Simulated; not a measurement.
# Changed inputs in constrained RPA: IrS2 (1T sheet)

Wanted: the sensitivity and cost of U and J for IrS2 (1T sheet).

Program: an electronic-structure code. Level of theory: constrained RPA on LDA, plane waves, PAW. Results are calculated unless marked as measured.

### 1. Starting point

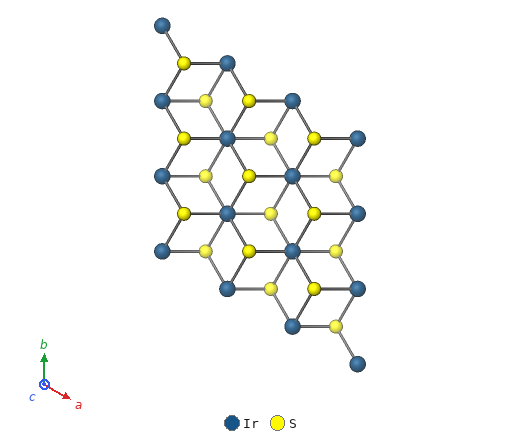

The starting structure, seen from above (iridium blue, sulfur yellow). 3×3×1 cells are drawn. Some periodic images of atoms are drawn too.

The cell holds 3 atoms: 1 Ir and 2 S. Cell: a = 3.514 Å, b = 3.514 Å, c = 29.617 Å, α = 90.0°, β = 90.0°, γ = 120.0°. Vacuum lies along c.

The structure was relaxed with LDA. The structure was generated from a model, not taken from a measurement. The runs that relaxed it are not among those shown. The program's search for lower electronic states was switched off, so nothing shows that the state found is the lowest. Spin-orbit coupling is left out unless a step names it. The default PAW set here is soft_2. Its files were made with PBE. The Coulomb interaction is cut off across the vacuum.

### 2. Base: Ir t2g + anion p, bands v9 to v1, 6×6×1 mesh, medium accuracy

Constrained RPA screens the interaction with every transition except those inside the target bands, which a later many-body model would treat itself.

input.yaml

```yaml
crystal:
  lattice:
    - [0.0, 2.48479422, 2.48479422]
    - [2.48479422, -2.48479422, 0.0]
    - [17.09949059, 17.09949059, -17.09949059]
  atoms:
    - { symbol: Ir, position: [0.0, 0.0, 0.3192165679] }
    - { symbol: S, position: [0.3333333333, 0.6666666667, 0.3586601896] }
    - { symbol: S, position: [0.6666666667, 0.3333333333, 0.2797729462] }
  periodic: [true, true, false]
kpoints:
  mp_grid: { grid: [12, 12, 1] }
hamiltonian:
  xc: lda
scf:
  occupations: { method: gaussian, width: 0.08 }
  n_extra_bands: 19
  max_iter: 150
  lower_state_search: "off"
output:
  crpa:
    kmesh: [6, 6, 1]
    target_bands: [v9, v1]
    projections:
      - { species: Ir, l: d, shell: 5, orbitals: [dxz, dyz, dxy] }
      - { species: S, l: p, shell: 3 }
  local_orbitals:
    kmesh: [12, 12, 1]
    orbitals:
      - { species: Ir, l: d, shell: 5, orbitals: [dxz, dyz, dxy] }
      - { species: S, l: p, shell: 3 }
    window: { bands: [v9, v1] }
    seedname: lo
```

Run with:

```console
$ dft run input.yaml --threads 4 --pin off --max-ram 14745MiB --backend cpu --events-out ev --progress --plain --runs-dir out
```

Numbers of over 12 decimals in the logs are rounded to 6 here.

Output:

```text
scf.n_extra_bands = 19 over 15 filled bands (N_el = 29.0): the run solves 34 bands
Engine: dft, aarch64-unknown-linux-gnu
Pseudopotentials: kind: paw
Pseudopotential: Ir, paw, valence charge 17, recommended cutoff 420 eV (normal), Ir.paw
Pseudopotential: S, paw, valence charge 6, recommended cutoff 420 eV (normal), S.paw
Functional definition: SPW92
  exchange = slater_x
  correlation = pw_c
Crystal: 3 atoms, lattice volume = 316.727 Å³
Basis set: ecut = 420 eV, 6153 PW (Γ)
Bands: 34, of which v1, the nominal top of the filled ones, is band 15 counted from 1 (14 counted from 0)
Symmetry: 12 space group operations
Space group: P-3m1 (ITA 164), of the structure as read, at distance tolerance 6.8e-5 Å
k-points: 19 of 144
Non-local potential: Ir, projectors of the file, l = 0: 3, l = 1: 2, l = 2: 2, l = 3: 1
Non-local potential: S, projectors of the file, l = 0: 2, l = 1: 2, l = 2: 2
PAW form: soft (Blöchl's): semilocal exchange-correlation on the pseudo side does not see the compensation charge
PAW frozen core: Ir, regenerated for the run's functional, and the local potential with it (the file was generated under x = pbe(κ = 0.804, μ = 0.219515), c = pbe(β = 0.066725))
PAW frozen core: S, regenerated for the run's functional, and the local potential with it (the file was generated under x = pbe(κ = 0.804, μ = 0.219515), c = pbe(β = 0.066725))
PAW one-centre angular grid: Ir, 590 points (default); XC on 64 Gauss nodes
PAW one-centre angular grid: S, 110 points (default); XC on 64 Gauss nodes
Initial density: superposition of atomic densities (neutral atoms: chi_scale 0, normalization atom), corrected by the library's trained network
Initial wavefunctions: pseudopotential atomic-orbital guess
Functional: x = slater, c = lda
SCF iter   1: F=—  HF=-13403.115090 eV  |F-HF|=—  |Δ(HF+E_count)|=         —  Δρ=2.81e-3  dr2=1.26e-2  ethr=1.77e-3  ⟨swp⟩=11.9  Hψ=5401  notcnv=0  defer=141
preconditioner: auto → LDOS  [insulator: Δε(μ)=0.114 eV  Ē_g=13.846 eV  σ=0.080 eV  W_gap=0.68  n_scr=16 (ndim 8)  ℏωp=9.6 eV  f_vac=0.792  D(μ)=2.20/eV (n_scr^D=10)  ε∞_Penn≈1.5  β→1.0]
SCF iter   2: F=—  HF=-13403.113645 eV  |F-HF|=—  |Δ(HF+E_count)|=   1.44e-3  Δρ=8.91e-4  dr2=2.76e-3  ethr=4.35e-5  ⟨swp⟩=3.2  Hψ=1381  notcnv=0  defer=243
SCF iter   3: F=—  HF=-13403.112987 eV  |F-HF|=—  |Δ(HF+E_count)|=   6.58e-4  Δρ=3.40e-4  dr2=3.48e-4  ethr=9.50e-6  ⟨swp⟩=3.7  Hψ=832  notcnv=0  defer=243
SCF iter   4: F=—  HF=-13403.112971 eV  |F-HF|=—  |Δ(HF+E_count)|=   1.60e-5  Δρ=9.55e-5  dr2=2.44e-5  ethr=1.20e-6  ⟨swp⟩=3.3  Hψ=848  notcnv=0  defer=243
SCF iter   5: F=—  HF=-13403.112994 eV  |F-HF|=—  |Δ(HF+E_count)|=   2.39e-5  Δρ=2.08e-5  dr2=2.03e-6  ethr=8.40e-8  ⟨swp⟩=2.9  Hψ=872  notcnv=0  defer=240
[...]
cRPA screening: q 28/36 (q-point 15)
cRPA screening: q 30/36 (q-point 16)
cRPA screening: q 34/36 (q-point 17)
cRPA screening: q 36/36 (q-point 22)
SCF converged after 7 iterations
Free energy (F): -13403.112996 eV
Harris-Foulkes:  -13403.112996 eV  (|F-HF|=7.36e-9)
Internal energy: -13403.105434 eV  (E = F + TS)
E sigma→0 (E₀):  -13403.109215 eV
Entropy (-TS):   -0.007562 eV (-2.521 meV/atom)
Fermi energy:    -5.982149 eV
--- Per-component energies (eV) ---
  E_band       = -759.424439
  E_kinetic    = 839.737958
  E_local      = -47254.988198  (includes V_loc(G=0)·N_el)
  E_nonlocal   = 139.309717
  E_hartree    = 23120.609888
  E_xc         = -458.648207
  E_vxc        = -475.008556  (∫ρ·V_xc dr)
  E_paw        = -10091.165743  (= ΣΔE_a)
  E_vpaw       = -249.691079  (= ΣTr[D̂ρ^β])
  E_aug_tail   = 0.000047  (compensation charges beyond the density's cutoff)
  E_ewald      = 20301.321107
  E_core_change = 0.717997  (= ΣΔE_core)
  E_smearing   = -0.007562  (= −TS)
  E_closure    = 0.000000  (closes the sum)
  Σ components = -13403.112996   (vs F -13403.112996, Δ=0.00e0)
--- Band table (eV; the first three rows and the last of 19) ---
  k-point 0: bands = [... 11 lower, -7.1437, -6.6193, -6.6193, -6.2386, -2.0848, -2.0848, -0.8261, -0.7180, ... 15 higher]
  k-point 1: bands = [... 11 lower, -7.0923, -6.9503, -6.4718, -5.8743, -2.6357, -2.2469, -0.6357, -0.4764, ... 15 higher]
  k-point 2: bands = [... 11 lower, -7.5014, -6.5837, -6.2489, -5.6542, -3.4820, -2.5444, -0.1875, -0.0554, ... 15 higher]
  k-point 18: bands = [... 11 lower, -8.6225, -8.0492, -6.2057, -6.2057, -3.3307, -3.3307, 1.2523, 2.7958, ... 15 higher]
  the weakly bound empty levels are not read free of the cell's end (no_gap_told)
--- cRPA (band scheme, projected local orbitals): target bands 7..15 (1-based), 9 Wannier function(s), 6×6×1 mesh, 30 bands' worth read of 35 solved, ecut_chi 136.0 eV, v(q+G=0) probe_charge, pair densities all_electron ---
  χ-basis size per q: N_G = 1104..1167
  window electrons = 17.0000, filled by tetrahedron_uncorrected; constrained ε̄⁻¹(q = 0, 0) head = 0.596354; min gauge Gram eig = 0.3099
  Kanamori averages over each shell's own Wannier functions (sites counted from 0, functions from 1):
  Each shell's averages of U are screened by what lies outside the whole window alone: parameters of one model of all the shells.
    Site 0, 5D, 3 of 5 d orbitals (Wannier functions 1, 2, 3; wannier90's mr 2, 3, 5):
      screened: U = 3.7544 eV, U' = 2.9036 eV, J = 0.4051 eV
      screened, to within: U = 6.8e-3 eV, U' = 6.8e-3 eV, J = 6.4e-4 eV
      bare: V = 14.1857 eV, V' = 12.9879 eV, J = 0.5795 eV
    Site 1, 3P, 3 of 3 p orbitals (Wannier functions 4, 5, 6; wannier90's mr 1, 2, 3):
      screened: U = 3.5849 eV, U' = 2.6996 eV, J = 0.3376 eV
      screened, to within: U = 7.1e-3 eV, U' = 7.1e-3 eV, J = 7.2e-4 eV
      bare: V = 11.3624 eV, V' = 9.6620 eV, J = 0.5851 eV
    Site 2, 3P, 3 of 3 p orbitals (Wannier functions 7, 8, 9; wannier90's mr 1, 2, 3):
      screened: U = 3.5849 eV, U' = 2.6996 eV, J = 0.3376 eV
      screened, to within: U = 7.1e-3 eV, U' = 7.1e-3 eV, J = 7.2e-4 eV
      bare: V = 11.3624 eV, V' = 9.6620 eV, J = 0.5851 eV
  Hermiticity witness max|P − P†| over intra, direct and exchange elements: 8.88e-15 eV (screened), 6.80e-17 eV (bare)
  Reality witness max|Im| over intra, direct and exchange elements: 5.52e-12 eV (screened), 1.21e-11 eV (bare)
```

The job ended after 4.2 min (4 threads of Arm Neoverse V2, shared host; peak memory 1.8 GiB).

In the SCF lines HF is the Harris–Foulkes energy and dr2 the Hartree energy of the density residual, in eV; the loop may stop once dr2 is under the threshold and the program's other checks hold. Hψ counts applications of the Hamiltonian.

Numbers from this step:

- U: 3.754 eV
- U prime (inter-orbital): 2.904 eV
- J: 0.4051 eV
- bare V: 14.19 eV
- bare J: 0.5795 eV
- stated bound on U: 0.006782 eV
- U over bare V: 0.2647
- electrons in the window: 17.00
- head of the constrained inverse dielectric matrix: 0.5964
- least eigenvalue of the projection's overlap: 0.3099
- target functions: 9
- bands in the sums: 30
- r.m.s. miss of the model bands: 6.97e-4 eV
- width of the target bands: 7.292 eV
- weight of the projected orbitals in the window: 0.9381

On the Ir t2g shell, screening brings the on-site interaction from 14.2 eV down to U = 3.75 eV.

### 3. Changed: 9×9×1 mesh

input.yaml: that of step 2 with these lines changed.

```diff
@@ -21,3 +21,3 @@
   crpa:
-    kmesh: [6, 6, 1]
+    kmesh: [9, 9, 1]
     target_bands: [v9, v1]
@@ -26,8 +26 @@
       - { species: S, l: p, shell: 3 }
-  local_orbitals:
-    kmesh: [12, 12, 1]
-    orbitals:
-      - { species: Ir, l: d, shell: 5, orbitals: [dxz, dyz, dxy] }
-      - { species: S, l: p, shell: 3 }
-    window: { bands: [v9, v1] }
-    seedname: lo
```

Output:

```text
[...]
Crystal: 3 atoms, lattice volume = 316.727 Å³
Basis set: ecut = 420 eV, 6153 PW (Γ)
Bands: 34, of which v1, the nominal top of the filled ones, is band 15 counted from 1 (14 counted from 0)
Symmetry: 12 space group operations
[...]
k-points: 19 of 144
[...]
SCF iter   1: F=—  HF=-13403.115090 eV  |F-HF|=—  |Δ(HF+E_count)|=         —  Δρ=2.81e-3  dr2=1.26e-2  ethr=1.77e-3  ⟨swp⟩=11.9  Hψ=5401  notcnv=0  defer=141
[...]
SCF iter   7: F=-13403.112996 eV  HF=-13403.112996 eV  |F-HF|=7.36e-9  |Δ(HF+E_count)|=   3.61e-8  Δρ=9.81e-7  dr2=2.07e-9  ethr=3.45e-10  ⟨swp⟩=21.5  Hψ=6132  notcnv=0
SCF 1 converged in 7 iterations: F = -13403.112996 eV  dr2 = 2.07e-9
[...]
NSCF: frozen V_eff on 12 k-points
[...]
cRPA screening: q 1/81
cRPA screening: q 2/81
cRPA screening: q 6/81 (q-point 3)
cRPA screening: q 10/81 (q-point 4)
cRPA screening: q 14/81 (q-point 5)
[...]
k-point 18: bands = [... 11 lower, -8.6225, -8.0492, -6.2057, -6.2057, -3.3307, -3.3307, 1.2523, 2.7958, ... 15 higher]
  the weakly bound empty levels are not read free of the cell's end (no_gap_told)
[...]
χ-basis size per q: N_G = 1104..1167
[...]
Site 0, 5D, 3 of 5 d orbitals (Wannier functions 1, 2, 3; wannier90's mr 2, 3, 5):
      screened: U = 3.7434 eV, U' = 2.8924 eV, J = 0.4054 eV
      screened, to within: U = 6.6e-3 eV, U' = 6.6e-3 eV, J = 6.2e-4 eV
      bare: V = 14.1782 eV, V' = 12.9805 eV, J = 0.5794 eV
    Site 1, 3P, 3 of 3 p orbitals (Wannier functions 4, 5, 6; wannier90's mr 1, 2, 3):
      screened: U = 3.5604 eV, U' = 2.6740 eV, J = 0.3375 eV
      screened, to within: U = 6.7e-3 eV, U' = 6.7e-3 eV, J = 6.9e-4 eV
      bare: V = 11.3542 eV, V' = 9.6519 eV, J = 0.5852 eV
    Site 2, 3P, 3 of 3 p orbitals (Wannier functions 7, 8, 9; wannier90's mr 1, 2, 3):
      screened: U = 3.5604 eV, U' = 2.6740 eV, J = 0.3375 eV
      screened, to within: U = 6.7e-3 eV, U' = 6.7e-3 eV, J = 6.9e-4 eV
      bare: V = 11.3542 eV, V' = 9.6519 eV, J = 0.5852 eV
[...]
[key lines of the parts left out:]
SCF converged after 7 iterations
Free energy (F): -13403.112996 eV
Fermi energy:    -5.982149 eV
```

Wall time 16 min (4 threads); peak memory 2 GiB.

Numbers from this step:

* U: 3.743 eV
* U prime (inter-orbital): 2.892 eV
* J: 0.4054 eV
* bare V: 14.18 eV
* bare J: 0.5794 eV
* stated bound on U: 0.006544 eV
* U over bare V: 0.2640
* electrons in the window: 17.00
* head of the constrained inverse dielectric matrix: 0.6042
* least eigenvalue of the projection's overlap: 0.3099
* target functions: 9
* bands in the sums: 30
* width of the target bands: 7.292 eV
* weight of the projected orbitals in the window: 0.9381

On the Ir t2g shell, screening brings the on-site interaction from 14.2 eV down to U = 3.74 eV.

### 4. Changed: 3×3×1 mesh

input.yaml: that of step 3 with these lines changed.

```diff
@@ -21,3 +21,3 @@
   crpa:
-    kmesh: [9, 9, 1]
+    kmesh: [3, 3, 1]
     target_bands: [v9, v1]
```

Output:

```text
[...]
Crystal: 3 atoms, lattice volume = 316.727 Å³
Basis set: ecut = 420 eV, 6153 PW (Γ)
Bands: 34, of which v1, the nominal top of the filled ones, is band 15 counted from 1 (14 counted from 0)
Symmetry: 12 space group operations
[...]
k-points: 19 of 144
[...]
screened: U = 3.6680 eV, U' = 2.7897 eV, J = 0.3328 eV
      screened, to within: U = 8.1e-3 eV, U' = 8.1e-3 eV, J = 8.4e-4 eV
      bare: V = 11.4378 eV, V' = 9.7561 eV, J = 0.5767 eV
    Site 2, 3P, 3 of 3 p orbitals (Wannier functions 7, 8, 9; wannier90's mr 1, 2, 3):
      screened: U = 3.6680 eV, U' = 2.7897 eV, J = 0.3328 eV
      screened, to within: U = 8.1e-3 eV, U' = 8.1e-3 eV, J = 8.4e-4 eV
      bare: V = 11.4378 eV, V' = 9.7561 eV, J = 0.5767 eV
[...]
[key lines of the parts left out:]
SCF converged after 7 iterations
Free energy (F): -13403.112996 eV
Fermi energy:    -5.982149 eV
```

Wall time 37 s (4 threads); peak memory 1.7 GiB.

Numbers from this step:

```yaml
u: 3.858 eV
u_prime_inter_orbital: 3.003 eV
j: 0.4073 eV
bare_v: 14.28 eV
bare_j: 0.5811 eV
stated_bound_on_u: 0.007857 eV
u_over_bare_v: 0.2702
electrons_in_the_window: 17.00
head_of_the_constrained_inverse_dielectric_matrix: 0.5941
least_eigenvalue_of_the_projection_s_overlap: 0.3099
target_functions: 9
bands_in_the_sums: 30
width_of_the_target_bands: 7.292 eV
weight_of_the_projected_orbitals_in_the_window: 0.9381
```

On the Ir t2g shell, screening brings the on-site interaction from 14.3 eV down to U = 3.86 eV.

### 5. Changed: accuracy high

input.yaml: that of step 4 with these lines changed.

```diff
@@ -21,3 +21,3 @@
   crpa:
-    kmesh: [3, 3, 1]
+    kmesh: [6, 6, 1]
     target_bands: [v9, v1]
@@ -26 +26,2 @@
       - { species: S, l: p, shell: 3 }
+    accuracy: high
```

Output:

```text
[...]
Crystal: 3 atoms, lattice volume = 316.727 Å³
Basis set: ecut = 420 eV, 6153 PW (Γ)
Bands: 34, of which v1, the nominal top of the filled ones, is band 15 counted from 1 (14 counted from 0)
Symmetry: 12 space group operations
[...]
k-points: 19 of 144
[...]
screened: U = 3.5854 eV, U' = 2.7000 eV, J = 0.3376 eV
      screened, to within: U = 5.5e-4 eV, U' = 5.5e-4 eV, J = 6.3e-5 eV
      bare: V = 11.3624 eV, V' = 9.6620 eV, J = 0.5851 eV
    Site 2, 3P, 3 of 3 p orbitals (Wannier functions 7, 8, 9; wannier90's mr 1, 2, 3):
      screened: U = 3.5854 eV, U' = 2.7000 eV, J = 0.3376 eV
      screened, to within: U = 5.5e-4 eV, U' = 5.5e-4 eV, J = 6.3e-5 eV
      bare: V = 11.3624 eV, V' = 9.6620 eV, J = 0.5851 eV
[...]
[key lines of the parts left out:]
SCF converged after 7 iterations
Free energy (F): -13403.112996 eV
Fermi energy:    -5.982149 eV
```

It took 7.1 min on 4 threads; peak memory 2 GiB.

Numbers from this step:

```yaml
u: 3.755 eV
u_prime_inter_orbital: 2.904 eV
j: 0.4052 eV
bare_v: 14.19 eV
bare_j: 0.5795 eV
stated_bound_on_u: 5.74e-4 eV
u_over_bare_v: 0.2647
electrons_in_the_window: 17.00
head_of_the_constrained_inverse_dielectric_matrix: 0.5964
least_eigenvalue_of_the_projection_s_overlap: 0.3099
target_functions: 9
bands_in_the_sums: 30
width_of_the_target_bands: 7.292 eV
weight_of_the_projected_orbitals_in_the_window: 0.9381
```

On the Ir t2g shell, screening brings the on-site interaction from 14.2 eV down to U = 3.75 eV.

### 6. Changed: smooth pair densities

input.yaml: that of step 5 with these lines changed.

```diff
@@ -26,2 +26,2 @@
       - { species: S, l: p, shell: 3 }
-    accuracy: high
+    pair_densities: pseudo
```

Output:

```text
[...]
Crystal: 3 atoms, lattice volume = 316.727 Å³
Basis set: ecut = 420 eV, 6153 PW (Γ)
Bands: 34, of which v1, the nominal top of the filled ones, is band 15 counted from 1 (14 counted from 0)
Symmetry: 12 space group operations
[...]
k-points: 19 of 144
[...]
screened, sum over states alone: U = 4.0863 eV, U' = 2.9317 eV, J = 0.4439 eV
      bare: V = 11.3624 eV, V' = 9.6620 eV, J = 0.5851 eV
    Site 2, 3P, 3 of 3 p orbitals (Wannier functions 7, 8, 9; wannier90's mr 1, 2, 3):
      screened: U = 3.5925 eV, U' = 2.7017 eV, J = 0.3405 eV
      screened, to within: U = 5.3e-3 eV, U' = 5.3e-3 eV, J = 5.5e-4 eV
      screened, sum over states alone: U = 4.0863 eV, U' = 2.9317 eV, J = 0.4439 eV
      bare: V = 11.3624 eV, V' = 9.6620 eV, J = 0.5851 eV
[...]
[key lines of the parts left out:]
SCF converged after 7 iterations
Free energy (F): -13403.112996 eV
Fermi energy:    -5.982149 eV
```

Run time: 3.7 min. Hardware: 4 threads; peak memory 1.8 GiB.

This step gave:

- U: 3.777 eV
- U prime (inter-orbital): 2.899 eV
- J: 0.4182 eV
- bare V: 14.19 eV
- bare J: 0.5795 eV
- stated bound on U: 0.005796 eV
- U over bare V: 0.2662
- electrons in the window: 17.00
- head of the constrained inverse dielectric matrix: 0.5966
- least eigenvalue of the projection's overlap: 0.3099
- target functions: 9
- bands in the sums: 30
- width of the target bands: 7.292 eV
- weight of the projected orbitals in the window: 0.9381

On the Ir t2g shell, screening brings the on-site interaction from 14.2 eV down to U = 3.78 eV.

(Part 1 of 2 ends here.)

[Paths, hosts, dates, memory and timing lines, banners, echoed tables and standing remarks are left out of the program output.]

[Logs are printed without paths, hosts, clocks, repeated set-up lines and the standing remarks that a program may print on its own settings, such as how far it seeks lower states.]

[Runs of the session that timed out or met a known fault of the program may be left out.]

[Hosts, paths, dates, database ids (printed as entryN), source tags and the programs' standing remarks are cut or masked in the printed files.]
